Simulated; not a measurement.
# ZrS2: a closer look at a trial structure

This session takes a relaxed cell of ZrS2 and sets out to compute bands, density of states and charges, tighten the relaxation, test it by its phonons, locate the band edges and the effective masses and repeat the electronic structure at other levels of theory.

Computed with an electronic-structure code (DFT PBE, scalar-relativistic, plane waves, PAW, unless a step names another level, unless a step's input says otherwise).

### Step 1. The starting structure

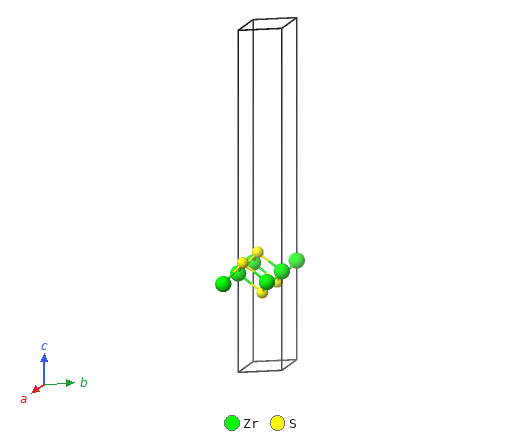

The starting structure, seen slightly off an axis (zirconium green, sulfur yellow). 2×1×1 cells are drawn. Atoms on the faces are drawn again on the opposite ones.

As a file:

```xyz
3
Lattice="3.6852 0.0000 0.0000 -1.8426 3.1915 0.0000 0.0000 0.0000 29.3534" Properties=species:S:1:pos:R:3 pbc="T T F"
Zr    0.0000    0.0000    8.5000
S     1.8426    1.0638    9.9481
S     0.0000    2.1277    7.0519
```

It is the end of an earlier relaxation with the same method, from a generated guess; it is a trial structure. At a tolerance of 0.02 Å it has layer group p-3m1 (No. 72); it has 3.92 Å²/atom, an uncorrected energy of -1.56 eV/atom over the elements.

It is a sheet, periodic along a and b, with vacuum along c; volumes and pressures of the box carry no meaning, and space groups named for it are those of the box.

### Step 2. Static run: bands, density of states and charges

The input, input.yaml:

```yaml
crystal:
  lattice:
    - [3.6852285875, 2.542e-07, 0.0]
    - [-1.8426145139, 3.1915014484, 0.0]
    - [0.0, 0.0, 29.35343488]
  atoms:
    - { symbol: Zr, position: [0.0, 0.0, 0.2895742878] }
    - { symbol: S, position: [0.6666666667, 0.3333333333, 0.3389078598] }
    - { symbol: S, position: [0.3333333333, 0.6666666667, 0.2402407158] }
  periodic: [true, true, false]
basis:
  ecutwfc: 420
kpoints:
  mp_grid: { grid: [12, 12, 1] }
  band_path:
    path:
      - [0.0, 0.0, 0.0]
      - [0.5, 0.0, 0.0]
      - [0.33333333, 0.33333333, 0.0]
      - [0.0, 0.0, 0.0]
    npoints: 14
hamiltonian:
  xc: pbe
scf:
  occupations: { method: gaussian, width: 0.02 }
  n_extra_bands: 7
output:
  forces: true
  stress: true
  eigenvalues: true
  populations: true
  dos: { projected: true, de: 0.02, nscf_kmesh: { grid: [18, 18, 1] } }
  bader: true
  write_density: true
  write_potential: true
  elf: true
  volumetric_format: npy
```

Run with:

```console
dft run input.yaml --threads 1 --pin off --max-ram 2560MiB --backend cpu --events-out ev --progress --plain --runs-dir out
```

The log of the run (excerpt; [...] marks lines left out):

```text
Warning: RAYON_NUM_THREADS=1 ignored (pool sized by the plan → 1); use --threads N
scf.n_extra_bands = 7 over 12 filled bands (N_el = 24.0): the run solves 19 bands
[...]
Pseudopotentials: kind: paw
Pseudopotential: Zr, paw, valence charge 12, recommended cutoff 420 eV (normal), Zr.paw
Pseudopotential: S, paw, valence charge 6, recommended cutoff 420 eV (normal), S.paw
Functional definition: PBE
[...]
Crystal: 3 atoms, lattice volume = 345.238 Å³
Basis set: ecut = 420 eV, 6807 PW (Γ), exchange–correlation on 50×50×400 points (8 copies of the dense FFT grid, shifted against one another)
Bands: 19, of which v1, the nominal top of the filled ones, is band 12 counted from 1 (11 counted from 0)
Symmetry: 12 space group operations
[...]
  atom   3  S      0.00000000    -0.00000000     0.00004463
[...]
--- 2D stress c σ (N/m, compression-positive) ---
       -0.000210       0.000000       0.000000
        0.000000      -0.000210       0.000000
        0.000000       0.000000       0.000000
  P = ½ c Tr σ = -0.0002 N/m
--- Band table (eV; the first three rows and the last of 19) ---
[... band rows left out ...]
[...]
  ° read free of the cell's end (the report's vacuum.weakly_bound_levels)
--- Löwdin populations: 3 sites ---
  site symbol       q [e]
     0     Zr     11.1749
     1      S      6.3443
     2      S      6.3443
  spilling = 0.005687 (of n_electrons = 24.000000)
--- Bader charges: 3 sites ---
  site symbol  charge [e]  shift [e]
     0     Zr      2.0904     0.0011
     1      S     -1.0452     0.0006
     2      S     -1.0452     0.0006
  estimated error of the sums over rays = 7.7e-4 e
```

Wall time 92 s (1 thread of Arm Neoverse N1, shared host); peak memory 0.51 GiB.

By site:

| atom | Löwdin electrons | Bader charge (e) | Bader volume (Å³) |
| --- | --- | --- | --- |
| Zr1 | 11.17 | +2.09 | 12.7 |
| S2 | 6.34 | -1.05 | 30.7 |
| S3 | 6.34 | -1.05 | 30.7 |

From bands.tsv, the levels nearest the gap at the path's corners, in eV from the valence-band top:

| point | band 9 | band 10 | band 11 | band 12 | band 13 | band 14 | band 15 | band 16 |
| --- | --- | --- | --- | --- | --- | --- | --- | --- |
| Γ | -2.60 | -0.78 | 0.00 | 0.00 | 1.69 | 1.69 | 2.64 | 5.23 |
| M | -2.36 | -2.16 | -1.11 | -0.92 | 1.20 | 3.36 | 3.65 | 5.58 |
| K | -3.04 | -1.75 | -1.75 | -1.51 | 2.39 | 3.17 | 3.17 | 5.30 |
| Γ | -2.60 | -0.78 | 0.00 | 0.00 | 1.69 | 1.69 | 2.64 | 5.23 |

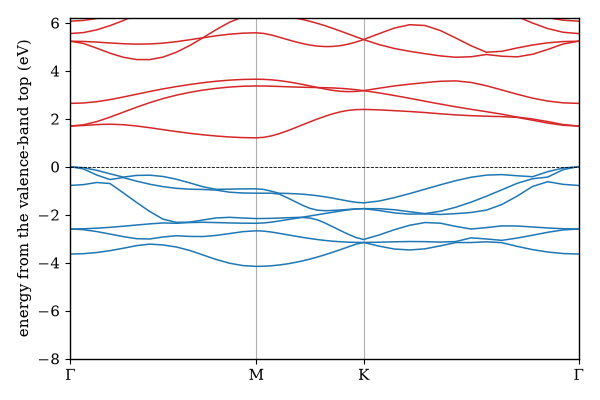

Bands along the path; filled bands blue, empty bands red. Deeper bands lie below the window drawn.

Counts of states by energy window (eV from the valence-band top), total and by projection:

```
from  to  total  Zr 4d  S 3p
  -4  -3   2.65   0.65  1.75
  -3  -2   4.27   1.11  2.95
  -2  -1   2.89   0.39  2.36
  -1   0   2.03   0.12  1.86
   0   1   0.00   0.00  0.00
   1   2   1.53   1.16  0.28
   2   3   1.79   1.33  0.39
   3   4   2.68   2.21  0.37
   4   5   1.48   0.79  0.43
   5   6   2.25   1.14  0.67
```

The solved bands begin to run out at 6.1 eV, so nothing above is shown.

A further 12 or so states lie below the table's range.

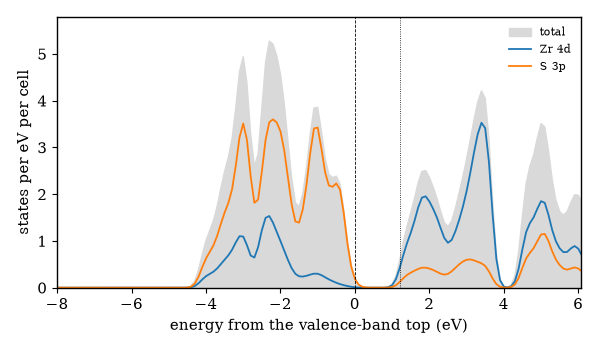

Total and projected density of states, smoothed over about 0.40 eV. The dotted line marks the lowest empty level found on the path.

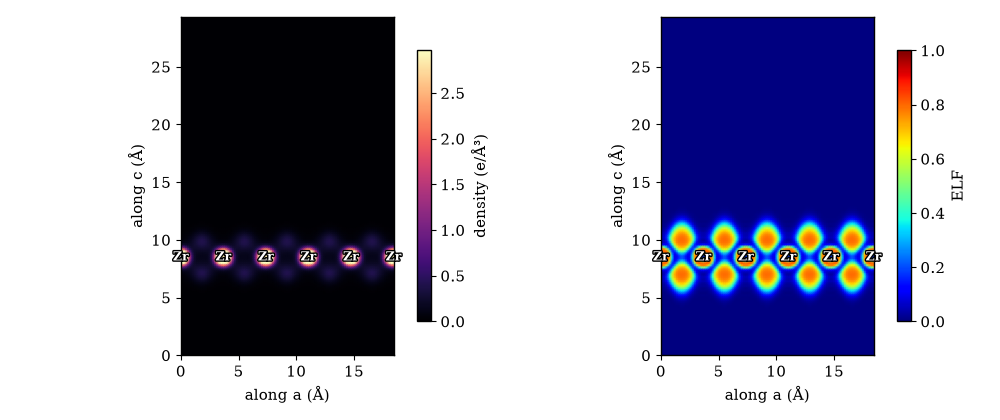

Density (left) and ELF (right) in a lattice plane of the grid's cell (edges 3.69 and 29.35 Å, at 0.000 of the third edge), which holds Zr. Only atoms in the plane are labelled; the density scale stops at 2.97 e/Å³. Both are smooth fields of the valence electrons: close to the nuclei they are not physical.

Outside the cores ELF peaks at 0.92 beside S, off the lines to its neighbours, 0.9 Å from S.

### Step 3. Changed: mixing.algorithm broyden, mixing.beta 0.1

The input, input.yaml:

```yaml
crystal:
  lattice:
    - [3.6852285875, 2.542e-07, 0.0]
    - [-1.8426145139, 3.1915014484, 0.0]
    - [0.0, 0.0, 29.35343488]
  atoms:
    - { symbol: Zr, position: [0.0, 0.0, 0.2895742878] }
    - { symbol: S, position: [0.6666666667, 0.3333333333, 0.3389078598] }
    - { symbol: S, position: [0.3333333333, 0.6666666667, 0.2402407158] }
  periodic: [true, true, false]
basis:
  ecutwfc: 420
kpoints:
  mp_grid: { grid: [12, 12, 1] }
hamiltonian:
  xc: pbe
scf:
  occupations: { method: gaussian, width: 0.02 }
  mixing: { algorithm: broyden, beta: 0.1 }
output:
  forces: true
  eigenvalues: true
  stress: true
```

Run with:

```console
dft run input.yaml --threads 1 --pin off --max-ram 2560MiB --backend cpu --events-out ev --progress --plain --runs-dir out
```

The log of the run (excerpt; [...] marks lines left out):

```text
Warning: RAYON_NUM_THREADS=1 ignored (pool sized by the plan → 1); use --threads N
[...]
[... 4 set-up lines as earlier in the session ...]
[...]
Crystal: 3 atoms, lattice volume = 345.238 Å³
[...]
  atom   3  S      0.00000000    -0.00000000     0.00001732
[...]
--- 2D stress c σ (N/m, compression-positive) ---
       -0.000232       0.000000       0.000000
        0.000000      -0.000232       0.000000
        0.000000       0.000000       0.000000
  P = ½ c Tr σ = -0.0002 N/m
--- Band table (eV; the first three rows and the last of 19) ---
  k-point 0: bands = ["-55.3529", "-33.4066", "-33.2605", "-33.2605", "-18.8118", "-17.6675", "-10.1142", "-9.0680", "-9.0680", "-7.2531", "-6.4688", "-6.4688", "-4.7767", "-4.7767", "-3.8315", "-1.2381"]
[...]
```

Run time: 18 s. Hardware: 1 thread of Arm Neoverse N1, shared host; peak memory 0.49 GiB.

| run | ending | energy change | gap (eV) | force (eV/Å) | cycles | time |
| --- | --- | --- | --- | --- | --- | --- |
| step 2 | converged | 0 | 1.20 | 0.00 | 6 | 92 s |
| variant | converged | 0.0 meV/atom | 1.20 | 0.00 | 10 | 18 s |

With the changed mixing the energy agrees within 0.5 meV/atom.

### Step 4. Relaxing to 0.001 eV/Å, on the response runs' mesh and smearing

The input, input.yaml:

```yaml
crystal:
  lattice:
    - [3.6852285875, 2.542e-07, 0.0]
    - [-1.8426145139, 3.1915014484, 0.0]
    - [0.0, 0.0, 29.35343488]
  atoms:
    - { symbol: Zr, position: [0.0, 0.0, 0.2895742878] }
    - { symbol: S, position: [0.6666666667, 0.3333333333, 0.3389078598] }
    - { symbol: S, position: [0.3333333333, 0.6666666667, 0.2402407158] }
  periodic: [true, true, false]
basis:
  ecutwfc: 420
kpoints:
  mp_grid: { grid: [12, 12, 1] }
hamiltonian:
  xc: pbe
scf:
  occupations: { method: fixed }
output:
  forces: true
  stress: true
  eigenvalues: true
  write_density: true
  write_potential: true
  elf: true
  volumetric_format: npy
relax:
  adjacent_minimum: "off"
  f_tol: 0.001
  max_steps: 60
  cell: { stress_2d_tol: 0.005 }
```

Run with:

```console
dft run input.yaml --threads 1 --pin off --max-ram 2560MiB --backend cpu --events-out ev --progress --plain --runs-dir out
```

The log of the run (excerpt; [...] marks lines left out):

```text
Warning: RAYON_NUM_THREADS=1 ignored (pool sized by the plan → 1); use --threads N
[...]
[... 4 set-up lines as earlier in the session ...]
[...]
Crystal: 3 atoms, lattice volume = 345.238 Å³
[...]
  F+E_penalty+E_count = -5992.64542996 eV   max|allowed force component| = 3.707e-6 eV/Å   (the final SCF, on the basis selected at the relaxed cell)
  cell:  # Å, volume = 345.2379 Å³
    - [3.6852285874840396, 2.542036618024012e-7, 0.0]
    - [-1.8426145138888488, 3.1915014484119912, 0.0]
    - [0.0, 0.0, 29.35343488]
  atoms:
    - { symbol: Zr, position: [0.0, 0.0, 0.2895742878] }
    - { symbol: S, position: [0.6666666666666665, 0.33333333333333337, 0.3389078598] }
    - { symbol: S, position: [0.33333333333333326, 0.6666666666666667, 0.2402407158] }
```

Run time: 42 s. Hardware: 1 thread of Arm Neoverse N1, shared host; peak memory 0.51 GiB.

The steps of the relaxation:

| step | energy from step 1 (eV/cell) | largest force component (eV/Å) | area (Å²) |
| --- | --- | --- | --- |
| 1 | 0.0000 | 0.0000 | 11.761 |
| 2 | 0.0000 | 0.0000 | 11.761 |

Step 1 is the start. The plane-wave basis is chosen anew at step 2, where the geometry repeats and the energy can jump.

|  | before | after |
| --- | --- | --- |
| a (Å) | 3.685 | 3.685 |
| b (Å) | 3.685 | 3.685 |
| γ (°) | 120.0 | 120.0 |
| area (Å²/atom) | 3.92 | 3.92 |
| thickness between outermost nuclei (Å) | 2.90 | 2.90 |
| shortest distance (Å) | 2.574 | 2.574 |
| layer group | p-3m1 (No. 72) | p-3m1 (No. 72) |

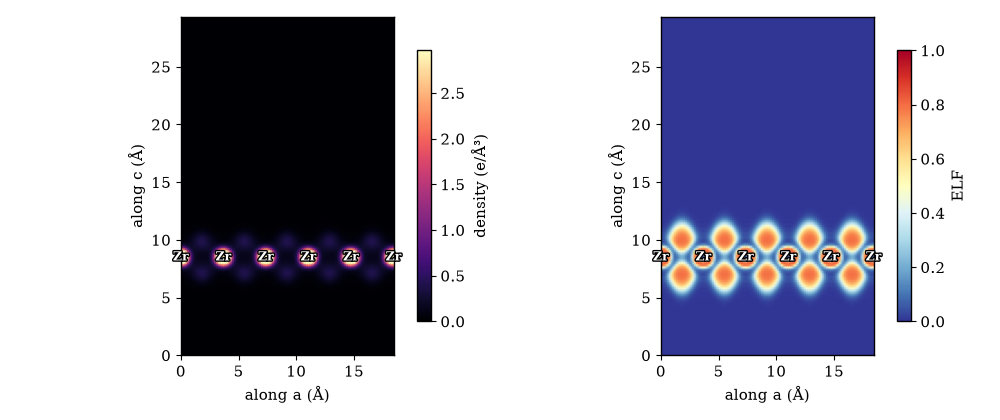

Density (left) and ELF (right) in a lattice plane of the grid's cell (edges 3.69 and 29.35 Å, at 0.000 of the third edge), which holds Zr. Only atoms in the plane are labelled; the density scale stops at 2.97 e/Å³. Both are smooth fields of the valence electrons: close to the nuclei they are not physical.

Maxima of ELF outside the ion cores: 0.92 beside S, off the lines to its neighbours, 0.9 Å from S.

### Step 5. Variant: hubbard.sites [{species: Zr, l: d, u_eff: 2.0}], hubbard.double_counting amf

Changes to input.yaml since step 4:

```diff
@@ -16,2 +16,3 @@
   xc: pbe
+  hubbard: { sites: [{ species: Zr, l: d, u_eff: 2.0 }], double_counting: amf }
 scf:
@@ -20,12 +21,3 @@
   forces: true
+  eigenvalues: true
   stress: true
-  eigenvalues: true
-  write_density: true
-  write_potential: true
-  elf: true
-  volumetric_format: npy
-relax:
-  adjacent_minimum: "off"
-  f_tol: 0.001
-  max_steps: 60
-  cell: { stress_2d_tol: 0.005 }
```

Run with:

```console
dft run input.yaml --threads 1 --pin off --max-ram 2560MiB --backend cpu --events-out ev --progress --plain --runs-dir out
```

The log of the run (excerpt; [...] marks lines left out):

```text
Warning: RAYON_NUM_THREADS=1 ignored (pool sized by the plan → 1); use --threads N
Zr: projections on atomic orbitals take those of the free atom [Ar 3d10] 4s2 4p6 4d2 5s2, of charge +0.00 (hamiltonian.pseudopotentials.projection_atoms); the dataset's partial waves leave at most 4.4e-6 of an orbital's norm unspanned inside its sphere
[...]
        0.174040       0.000000       0.000000
       -0.000000       0.174040       0.000000
        0.000000       0.000000       0.000000
  P = ½ c Tr σ = 0.1740 N/m
--- Band table (eV; the first three rows and the last of 19) ---
  k-point 0: bands = ["-55.3331", "-33.3927", "-33.2422", "-33.2422", "-18.8132", "-17.6678", "-10.0649", "-9.1512", "-9.1512", "-7.2522", "-6.4712", "-6.4712", "-4.6615", "-4.6615", "-3.7157", "-1.3358"]
[...]
  the weakly bound empty levels are not read free of the cell's end (hubbard_term)
Occupation matrices written to <dir>
```

Run time: 19 s. Hardware: 1 thread of Arm Neoverse N1, shared host; peak memory 0.54 GiB.

| run | ending | energy change | gap (eV) | force (eV/Å) | cycles | time |
| --- | --- | --- | --- | --- | --- | --- |
| step 4 | converged | 0 | 1.20 | 0.00 | 14 | 42 s |
| variant | converged | -24.7 meV/atom (Hubbard term changed: no physical gain or loss) | 1.31 | 0.00 | 10 | 19 s |

Changing the Hubbard U and double counting of the Hubbard term moves the energy by -24.7 meV/atom, and the gap on the mesh goes from 1.20 to 1.31 eV. The U term adds an energy of its own, so the shift says nothing about which run is better.

(Part 1 of 3 ends here.)
